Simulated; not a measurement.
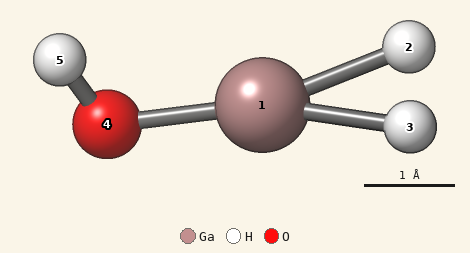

*The input geometry (ball-and-stick view, seen at a tilt; atoms are numbered from 1 in the order of the input). Sticks mark near contacts.*

Geometry relaxation of GaH$_{3}$O

System: GaH$_{3}$O.
Method: RKS B3LYP/def2-SVP.

The input holds or restrains some coordinates. It belongs to a series of runs on one base structure; here: pulled along the bonds that form and break, towards end B. Figures and captions count atoms from 1; the log counts them from 0 in places.

Input:
```yaml
crystal:
  periodic: [false, false, false]
  atoms:
    - { symbol: Ga, position_ang: [0.0, 0.0, 0.0] }
    - { symbol: H, position_ang: [1.2166, 0.0, 1.2856] }
    - { symbol: H, position_ang: [1.7216, 0.0, 0.4109] }
    - { symbol: O, position_ang: [-1.5501, 0.0, -0.895] }
    - { symbol: H, position_ang: [-2.0598, -0.8467, -0.6865] }
basis:
  gaussian: { orbitals: def2-SVP }
hamiltonian:
  xc: b3lyp
relax:
  f_tol: 0.15
  max_steps: 25
  restrain:
    - { distance: [1, 2], at: 0.66, k: 30.0 }
    - { distance: [0, 1], at: 2.77, k: 30.0 }
    - { distance: [0, 2], at: 2.77, k: 30.0 }
```

Run as:
```bash
dft run input.yaml --threads 1 --pin off --max-ram 2048MiB --backend cpu --events-out ev --progress --plain --runs-dir out
```

The program's output:
```
The last accepted step is kept in [file] (removed where the run ends without a failure and the disk answers)
Engine: dft, aarch64-unknown-linux-gnu
Functional definition: B3LYP
  parameter a0 = 0.2
  parameter ax = 0.72
  parameter ac = 0.81
  exchange = (1 - a0 - ax)*slater_x + ax*b88_x + a0*exact_x
  correlation = (1 - ac)*vwn_rpa_c + ac*lyp_c
644 factors; integrals over basis functions are off by at most 2.7e-4 eV
mean field evaluation 1: about -54455.3401 eV, gradient 6.2e1 eV
mean field evaluation 2: about -54328.8873 eV, gradient 1.8e2 eV
mean field evaluation 4: about -54462.2246 eV, gradient 1.2e1 eV
mean field evaluation 8: about -54462.5828 eV, gradient 2.1e-1 eV
mean field evaluation 16: about -54462.5829 eV, gradient 8.4e-5 eV
mean field -54462.58292940 eV, -2001.4630065908 hartree, gradient 8.3e-5 eV, S^2 0.000000; 0 other end points of the search recorded, 0 dependent functions left out
the calculation of the forces begins
reference -54462.58313376 eV, -2001.4630141011 hartree; 21, 21 occupied and 40, 40 virtual orbitals, 644 factors
relax step   1: F+E_penalty+E_count = -54462.58292940 eV  Δ(F+E_penalty+E_count) = +0.000e0 eV  max|allowed force component| = 6.075e0 eV/Å  E_restraint = 31.83908563 eV  max|allowed force component, restraints' pulls added| = 5.455e1 eV/Å  Δτ_max = 0.0000 Å  (29 SCF iters, accepted)
  distance H 1 - H 2 = 1.0100 Å
  distance Ga 0 - H 1 = 1.7700 Å
  distance Ga 0 - H 2 = 1.7700 Å
these checks for a lower state are left out or cut short: starts, cluster_reference, orbital_swaps, neighbouring_geometries, increment
644 factors; integrals over basis functions are off by at most 2.7e-4 eV
mean field -54464.18478901 eV, -2001.5218738457 hartree, gradient 5.6e-5 eV, S^2 0.000000; 0 other end points of the search recorded, 0 dependent functions left out
[... from here on the field's lines of each further geometry are left out, up to the last ...]
relax step   2: F+E_penalty+E_count = -54464.18478901 eV  Δ(F+E_penalty+E_count) = -1.602e0 eV  max|allowed force component| = 6.187e0 eV/Å  E_restraint = 15.93269786 eV  max|allowed force component, restraints' pulls added| = 3.290e1 eV/Å  Δτ_max = 0.1955 Å  (31 SCF iters, accepted)
relax step   3: F+E_penalty+E_count = -54464.88167324 eV  Δ(F+E_penalty+E_count) = -6.969e-1 eV  max|allowed force component| = 9.707e0 eV/Å  E_restraint = 4.22247227 eV  max|allowed force component, restraints' pulls added| = 1.176e1 eV/Å  Δτ_max = 0.1950 Å  (28 SCF iters, accepted)
relax step   4: F+E_penalty+E_count = -54466.12503641 eV  Δ(F+E_penalty+E_count) = -1.243e0 eV  max|allowed force component| = 4.258e0 eV/Å  E_restraint = 0.34885844 eV  max|allowed force component, restraints' pulls added| = 4.078e0 eV/Å  Δτ_max = 0.1950 Å  (29 SCF iters, accepted)
relax step   5: F+E_penalty+E_count = -54466.63339722 eV  Δ(F+E_penalty+E_count) = -5.084e-1 eV  max|allowed force component| = 2.130e0 eV/Å  E_restraint = 0.06125372 eV  max|allowed force component, restraints' pulls added| = 2.130e0 eV/Å  Δτ_max = 0.1940 Å  (30 SCF iters, accepted)
relax step   6: F+E_penalty+E_count = -54466.69332176 eV  Δ(F+E_penalty+E_count) = -5.992e-2 eV  max|allowed force component| = 1.440e0 eV/Å  E_restraint = 0.05951474 eV  max|allowed force component, restraints' pulls added| = 1.440e0 eV/Å  Δτ_max = 0.1999 Å  (29 SCF iters, accepted)
relax step   7: F+E_penalty+E_count = -54466.78718109 eV  Δ(F+E_penalty+E_count) = -9.386e-2 eV  max|allowed force component| = 1.547e0 eV/Å  E_restraint = 0.05345183 eV  max|allowed force component, restraints' pulls added| = 5.300e-1 eV/Å  Δτ_max = 0.1984 Å  (30 SCF iters, accepted)
relax step   8: F+E_penalty+E_count = -54466.84659042 eV  Δ(F+E_penalty+E_count) = -5.941e-2 eV  max|allowed force component| = 1.621e0 eV/Å  E_restraint = 0.05053246 eV  max|allowed force component, restraints' pulls added| = 3.867e-1 eV/Å  Δτ_max = 0.1849 Å  (30 SCF iters, accepted)
relax step   9: F+E_penalty+E_count = -54466.89070198 eV  Δ(F+E_penalty+E_count) = -4.411e-2 eV  max|allowed force component| = 1.544e0 eV/Å  E_restraint = 0.04848361 eV  max|allowed force component, restraints' pulls added| = 4.794e-1 eV/Å  Δτ_max = 0.1999 Å  (30 SCF iters, accepted)
relax step  10: F+E_penalty+E_count = -54466.92986216 eV  Δ(F+E_penalty+E_count) = -3.916e-2 eV  max|allowed force component| = 1.462e0 eV/Å  E_restraint = 0.05182920 eV  max|allowed force component, restraints' pulls added| = 3.160e-1 eV/Å  Δτ_max = 0.2000 Å  (28 SCF iters, accepted)
relax step  11: F+E_penalty+E_count = -54466.96035939 eV  Δ(F+E_penalty+E_count) = -3.050e-2 eV  max|allowed force component| = 1.443e0 eV/Å  E_restraint = 0.05054918 eV  max|allowed force component, restraints' pulls added| = 9.836e-2 eV/Å  Δτ_max = 0.2000 Å  (28 SCF iters, accepted)
relax step  12: F+E_penalty+E_count = -54466.98132077 eV  Δ(F+E_penalty+E_count) = -2.096e-2 eV  max|allowed force component| = 1.388e0 eV/Å  E_restraint = 0.06613481 eV  max|allowed force component, restraints' pulls added| = 7.633e-1 eV/Å  Δτ_max = 0.1949 Å  (28 SCF iters, accepted)
relax step  13: F+E_penalty+E_count = -54466.99082178 eV  Δ(F+E_penalty+E_count) = -9.501e-3 eV  max|allowed force component| = 1.304e0 eV/Å  E_restraint = 0.05031227 eV  max|allowed force component, restraints' pulls added| = 6.168e-2 eV/Å  Δτ_max = 0.2000 Å  (28 SCF iters, accepted)
relax step  14: F+E_penalty+E_count = -54467.03711969 eV  Δ(F+E_penalty+E_count) = -4.630e-2 eV  max|allowed force component| = 2.523e-1 eV/Å  E_restraint = 0.13647515 eV  max|allowed force component, restraints' pulls added| = 2.092e0 eV/Å  Δτ_max = 0.1938 Å  (28 SCF iters, rejected (line search))
relax step  15: F+E_penalty+E_count = -54467.01371961 eV  Δ(F+E_penalty+E_count) = -2.290e-2 eV  max|allowed force component| = 9.551e-1 eV/Å  E_restraint = 0.07298649 eV  max|allowed force component, restraints' pulls added| = 7.376e-1 eV/Å  Δτ_max = 0.0958 Å  (24 SCF iters, accepted)
relax step  16: F+E_penalty+E_count = -54467.00860301 eV  Δ(F+E_penalty+E_count) = +5.117e-3 eV  max|allowed force component| = 1.254e0 eV/Å  E_restraint = 0.05856835 eV  max|allowed force component, restraints' pulls added| = 3.004e-1 eV/Å  Δτ_max = 0.1000 Å  (27 SCF iters, accepted)
relax step  17: F+E_penalty+E_count = -54467.01571061 eV  Δ(F+E_penalty+E_count) = -7.108e-3 eV  max|allowed force component| = 1.418e0 eV/Å  E_restraint = 0.05377338 eV  max|allowed force component, restraints' pulls added| = 1.584e-1 eV/Å  Δτ_max = 0.1500 Å  (28 SCF iters, accepted)
relax step  18: F+E_penalty+E_count = -54467.01615221 eV  Δ(F+E_penalty+E_count) = -4.416e-4 eV  max|allowed force component| = 1.414e0 eV/Å  E_restraint = 0.04948899 eV  max|allowed force component, restraints' pulls added| = 2.436e-2 eV/Å  Δτ_max = 0.1412 Å  (24 SCF iters, accepted)
relax step  19: F+E_penalty+E_count = -54467.04210939 eV  Δ(F+E_penalty+E_count) = -2.596e-2 eV  max|allowed force component| = 1.563e-1 eV/Å  E_restraint = 0.15763670 eV  max|allowed force component, restraints' pulls added| = 2.711e0 eV/Å  Δτ_max = 0.1971 Å  (28 SCF iters, rejected (line search))
the calculation of the forces begins
reference -54467.01917010 eV, -2001.6260354294 hartree; 21, 21 occupied and 40, 40 virtual orbitals, 645 factors
relax step  20: F+E_penalty+E_count = -54467.01897246 eV  Δ(F+E_penalty+E_count) = -2.820e-3 eV  max|allowed force component| = 1.385e0 eV/Å  E_restraint = 0.05195554 eV  max|allowed force component, restraints' pulls added| = 9.974e-2 eV/Å  Δτ_max = 0.0180 Å  (25 SCF iters, accepted)
  distance H 1 - H 2 = 0.7186 Å
  distance Ga 0 - H 1 = 2.7720 Å
  distance Ga 0 - H 2 = 2.7749 Å
645 factors; integrals over basis functions are off by at most 2.7e-4 eV
mean field evaluation 160: about -54467.0190 eV, gradient 5.4e-5 eV
```

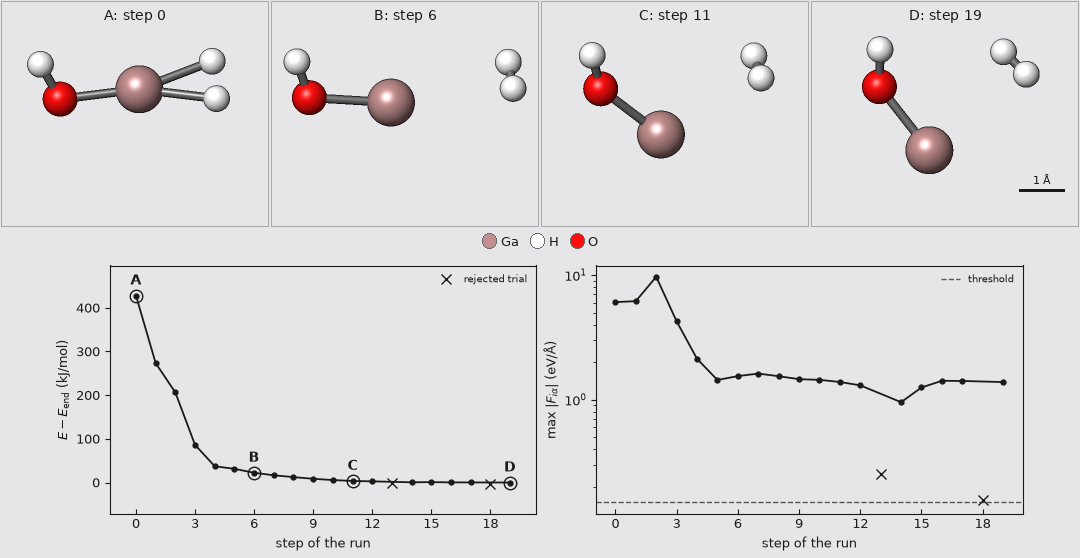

*Frames of the restrained relaxation (ball-and-stick view, seen on its broad side) above the curves, on which the letters mark them (the first geometry is step 0 here and step 1 in the log).*

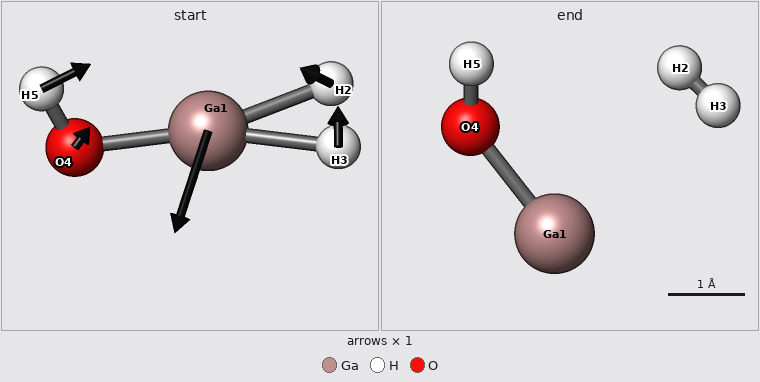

*Before (left) and after (right) the restrained relaxation, at one scale (ball-and-stick view, seen on its broad side). The black arrows give the displacements, at true length.*

The energy falls by 428.0 kJ/mol in 19 geometry steps. The largest force component goes from 6.1 to 1.4 eV/Å. The line search rejected the trial steps at points 13, 18 (counted from 0) and went back. The largest move after the best rigid fit is that of Ga1, 1.44 Å. Largest moves by element: Ga 1.44 Å, H 0.74 Å, O 0.35 Å. Among the contacts that change: Ga1–H2 1.770 → 2.772 Å, H2–H3 1.010 → 0.719 Å, O4–H5 1.010 → 0.964 Å, Ga1–O4 1.790 → 1.813 Å. New bonds form: H2–H3 (1.01 → 0.72 Å). Bonds break: Ga1–H2 (1.77 → 2.77 Å), Ga1–H3 (1.77 → 2.77 Å). Among the angles that change: Ga1–O4–H5 109.5° → 133.4°. (Atoms are counted from 1 in the order of the input.)

```
mean field -54467.01897246 eV, -2001.6260281663 hartree, gradient 4.6e-5 eV, S^2 0.000000; 1 other end points of the search recorded, 0 dependent functions left out
the calculation of the forces begins
reference -54467.01917010 eV, -2001.6260354294 hartree; 21, 21 occupied and 40, 40 virtual orbitals, 645 factors
Total energy: -54467.01917010 eV, -2001.6260354294 hartree
Atom 0 at    -0.248774     1.079137    -0.917091 Å, force    -0.121881     0.126616    -0.145048 eV/Å
Atom 1 at     0.977042    -0.535316     0.973654 Å, force    -1.262836    -1.001379     0.388669 eV/Å
Atom 2 at     1.544755    -0.119337     0.828503 Å, force     1.385388     0.892163    -0.247820 eV/Å
Atom 3 at    -1.495502    -0.164651    -0.486161 Å, force     0.016016    -0.031809    -0.000972 eV/Å
Atom 4 at    -1.449221    -1.106534    -0.283906 Å, force    -0.016686     0.014410     0.005170 eV/Å
Dipole moment:     0.237925    -0.237089     0.071942 e Å
```

Trajectory as extended XYZ (Å, eV, eV/Å), 20 frames, from step=1 to step=20:
```
5
Properties=species:S:1:pos:R:3:forces:R:3 step=1 energy=-54462.58293
Ga    0.0000    0.0000    0.0000   -4.7442   0.3747  -3.2769
H     1.2166    0.0000    1.2856    5.8986  -0.0149  -1.8990
H     1.7216    0.0000    0.4109    0.8533  -0.0787   6.0747
O    -1.5501    0.0000   -0.8950   -2.4616  -1.5882  -0.3407
H    -2.0598   -0.8467   -0.6865    0.4539   1.3071  -0.5581
5
Properties=species:S:1:pos:R:3:forces:R:3 step=2 energy=-54464.18479
Ga   -0.1680    0.0026   -0.1000    2.6269   0.4294   1.2122
H     1.3415   -0.0001    1.3152    4.0138  -0.0068  -2.5876
H     1.8079   -0.0004    0.5045   -0.2867  -0.0248   4.7852
O    -1.5914   -0.0039   -0.9158   -6.1871  -1.1108  -2.8782
H    -2.0617   -0.8450   -0.6889   -0.1669   0.7130  -0.5317
5
Properties=species:S:1:pos:R:3:forces:R:3 step=3 energy=-54464.88167
Ga   -0.3345    0.0141   -0.2008    9.0962   0.7799   4.7960
H     1.5198   -0.0008    1.3300    1.4384  -0.0049  -0.5108
H     1.9145   -0.0006    0.6533    0.2578  -0.0142   1.5017
O    -1.6906   -0.0107   -0.9701   -9.7069  -0.3457  -5.4012
H    -2.0809   -0.8487   -0.6974   -1.0856  -0.4152  -0.3857
5
Properties=species:S:1:pos:R:3:forces:R:3 step=4 energy=-54466.12504
Ga   -0.3984    0.0700   -0.2673    4.2580   0.8708   1.9605
H     1.6939   -0.0039    1.3890   -0.5273  -0.0140   1.8612
H     2.0538   -0.0045    0.7774    1.3558  -0.0237  -1.3609
O    -1.8626   -0.0280   -1.0602   -4.0779  -0.2799  -2.2010
H    -2.1584   -0.8803   -0.7238   -1.0086  -0.5533  -0.2597
5
Properties=species:S:1:pos:R:3:forces:R:3 step=5 energy=-54466.63340
Ga   -0.3781    0.2450   -0.3486    0.6046   0.6192  -0.0040
H     1.7471   -0.0345    1.4392   -0.5811  -0.0345   1.5353
H     2.1327   -0.0385    0.8349    1.1207  -0.0551  -1.1724
O    -1.9719   -0.0571   -1.1085   -1.0622  -2.1303   0.6519
H    -2.2017   -0.9616   -0.7021   -0.0820   1.6007  -1.0108
5
Properties=species:S:1:pos:R:3:forces:R:3 step=6 energy=-54466.69332
Ga   -0.3583    0.0661   -0.2615   -0.3468   0.2724  -0.3746
H     1.8154    0.0051    1.4575   -0.3711  -0.0498   1.3096
H     2.1873    0.0282    0.8381    0.9694   0.0278  -0.9431
O    -1.9790   -0.0321   -1.1167   -0.3284  -1.4400   0.6638
H    -2.3370   -0.9139   -0.8023    0.0769   1.1895  -0.6556
5
Properties=species:S:1:pos:R:3:forces:R:3 step=7 energy=-54466.78718
Ga   -0.3240    0.2466   -0.3364   -0.5880   0.2401  -0.4887
H     1.7881   -0.0221    1.4567   -0.6092  -0.0481   1.5468
H     2.1774   -0.0205    0.8552    1.1291  -0.0413  -1.1876
O    -1.9747   -0.0955   -1.0763    0.1466  -0.5300   0.3967
H    -2.3385   -0.9552   -0.7842   -0.0784   0.3792  -0.2671
5
Properties=species:S:1:pos:R:3:forces:R:3 step=8 energy=-54466.84659
Ga   -0.2899    0.4171   -0.3992   -0.7772   0.1197  -0.5202
H     1.7460   -0.0340    1.4461   -0.7508   0.0388   1.6207
H     2.1456   -0.0790    0.8557    1.1830  -0.1754  -1.2893
O    -1.9328   -0.1524   -1.0122    0.3867  -0.0651   0.2591
H    -2.3406   -0.9984   -0.7754   -0.0417   0.0820  -0.0702
5
Properties=species:S:1:pos:R:3:forces:R:3 step=9 energy=-54466.89070
Ga   -0.2562    0.6004   -0.4716   -0.8239  -0.0276  -0.4551
H     1.6754   -0.0352    1.4209   -0.7720   0.2068   1.5440
H     2.0722   -0.1587    0.8380    1.1082  -0.3733  -1.2553
O    -1.8462   -0.2103   -0.9048    0.3972   0.1028   0.1597
H    -2.3169   -1.0429   -0.7675    0.0905   0.0913   0.0068
5
Properties=species:S:1:pos:R:3:forces:R:3 step=10 energy=-54466.92986
Ga   -0.2644    0.7539   -0.5440   -0.5959   0.0236  -0.3556
H     1.5607   -0.0783    1.3794   -0.7860   0.2274   1.4616
H     1.9625   -0.2183    0.8016    1.0499  -0.4045  -1.2124
O    -1.7746   -0.2225   -0.8666    0.3160   0.1871   0.0807
H    -2.1559   -1.0815   -0.6554    0.0161  -0.0336   0.0256
5
Properties=species:S:1:pos:R:3:forces:R:3 step=11 energy=-54466.96036
Ga   -0.2700    0.8910   -0.6199   -0.3212   0.1262  -0.2559
H     1.4294   -0.1212    1.3284   -0.8448   0.2643   1.4434
H     1.8374   -0.2745    0.7584    1.0507  -0.4339  -1.2317
O    -1.6821   -0.2299   -0.7981    0.0640  -0.0136   0.0421
H    -1.9864   -1.1121   -0.5538    0.0513   0.0571   0.0021
5
Properties=species:S:1:pos:R:3:forces:R:3 step=12 energy=-54466.98132
Ga   -0.2740    1.0158   -0.7027   -0.4552  -0.1412  -0.1838
H     1.2927   -0.1805    1.2776   -0.9353   0.2204   1.3878
H     1.7271   -0.3117    0.7213    1.0944  -0.3621  -1.2173
O    -1.5994   -0.2358   -0.7232    0.2503   0.3213  -0.0247
H    -1.8181   -1.1345   -0.4580    0.0459  -0.0384   0.0380
5
Properties=species:S:1:pos:R:3:forces:R:3 step=13 energy=-54466.99082
Ga   -0.2792    1.0609   -0.7579   -0.1379   0.1597  -0.1858
H     1.1541   -0.2610    1.2158   -1.0975  -0.0004   1.3036
H     1.6491   -0.3027    0.6980    1.2475  -0.1415  -1.1357
O    -1.5512   -0.2199   -0.6815   -0.0345  -0.0617   0.0217
H    -1.6444   -1.1241   -0.3594    0.0224   0.0439  -0.0039
5
Properties=species:S:1:pos:R:3:forces:R:3 step=14 energy=-54467.03712 accepted=F
Ga   -0.2706    1.1041   -0.8304   -0.2447  -0.0143  -0.1405
H     1.0190   -0.3812    1.1459   -0.1200  -0.1375   0.1817
H     1.6123   -0.2433    0.7026    0.2523   0.0110  -0.0331
O    -1.5108   -0.2075   -0.6144    0.0857  -0.0641   0.0543
H    -1.5216   -1.1188   -0.2887    0.0266   0.2049  -0.0624
5
Properties=species:S:1:pos:R:3:forces:R:3 step=15 energy=-54467.01372
Ga   -0.2713    1.0674   -0.7923   -0.1378   0.1474  -0.1854
H     1.0920   -0.3245    1.1797   -0.8161  -0.2066   0.8211
H     1.6457   -0.2602    0.7088    0.9551   0.0677  -0.6585
O    -1.5425   -0.2103   -0.6442   -0.0045   0.1331  -0.0354
H    -1.5957   -1.1191   -0.3370    0.0032  -0.1417   0.0582
5
Properties=species:S:1:pos:R:3:forces:R:3 step=16 energy=-54467.00860
Ga   -0.2613    1.0736   -0.8411   -0.1822   0.0780  -0.1618
H     1.0462   -0.3462    1.1522   -1.1174  -0.2917   0.9576
H     1.6133   -0.2542    0.7147    1.2536   0.1602  -0.8026
O    -1.5318   -0.1862   -0.5477    0.0318  -0.0170   0.0058
H    -1.5380   -1.1336   -0.3631    0.0142   0.0705   0.0009
5
Properties=species:S:1:pos:R:3:forces:R:3 step=17 energy=-54467.01571
Ga   -0.2586    1.0886   -0.8889   -0.1067   0.1373  -0.1620
H     0.9739   -0.4450    1.0655   -1.2893  -0.6351   0.7335
H     1.5723   -0.1956    0.7532    1.4180   0.5164  -0.5904
O    -1.4956   -0.1749   -0.5012   -0.0204  -0.0172   0.0083
H    -1.4637   -1.1198   -0.3137   -0.0017  -0.0014   0.0107
5
Properties=species:S:1:pos:R:3:forces:R:3 step=18 energy=-54467.01615
Ga   -0.2456    1.0724   -0.9241   -0.1273   0.1224  -0.1414
H     0.9851   -0.5433    0.9649   -1.2904  -1.0837   0.3580
H     1.5406   -0.1073    0.8399    1.4142   0.9757  -0.2160
O    -1.4952   -0.1602   -0.4687    0.0192  -0.0182  -0.0102
H    -1.4567   -1.1083   -0.2969   -0.0158   0.0039   0.0095
5
Properties=species:S:1:pos:R:3:forces:R:3 step=19 energy=-54467.04211 accepted=F
Ga   -0.2634    1.0972   -0.8806   -0.1375   0.1047  -0.1563
H     0.9552   -0.4084    1.1054    0.1210  -0.0689  -0.0090
H     1.5851   -0.2315    0.7149    0.0166  -0.0545   0.1563
O    -1.4943   -0.1782   -0.5030   -0.0004  -0.0642   0.0132
H    -1.4544   -1.1258   -0.3217    0.0003   0.0829  -0.0042
5
Properties=species:S:1:pos:R:3:forces:R:3 step=20 energy=-54467.01897
Ga   -0.2488    1.0791   -0.9171   -0.1219   0.1266  -0.1450
H     0.9770   -0.5353    0.9737   -1.2628  -1.0014   0.3887
H     1.5448   -0.1193    0.8285    1.3854   0.8922  -0.2478
O    -1.4955   -0.1647   -0.4862    0.0160  -0.0318  -0.0010
H    -1.4492   -1.1065   -0.2839   -0.0167   0.0144   0.0052
```

Summary:

```csv
quantity,value
outcome,converged under the restraints of the input
total energy,−54467.0192 eV
mean-field energy,−54467.0192 eV
"largest force (length of the vector) at the end, held atoms and coordinates included",1.666 eV/Å
hardware,"1 thread of Arm Neoverse V2, 24 GiB of memory available, shared host"
wall time,29 s
peak memory,0.11 GiB
```
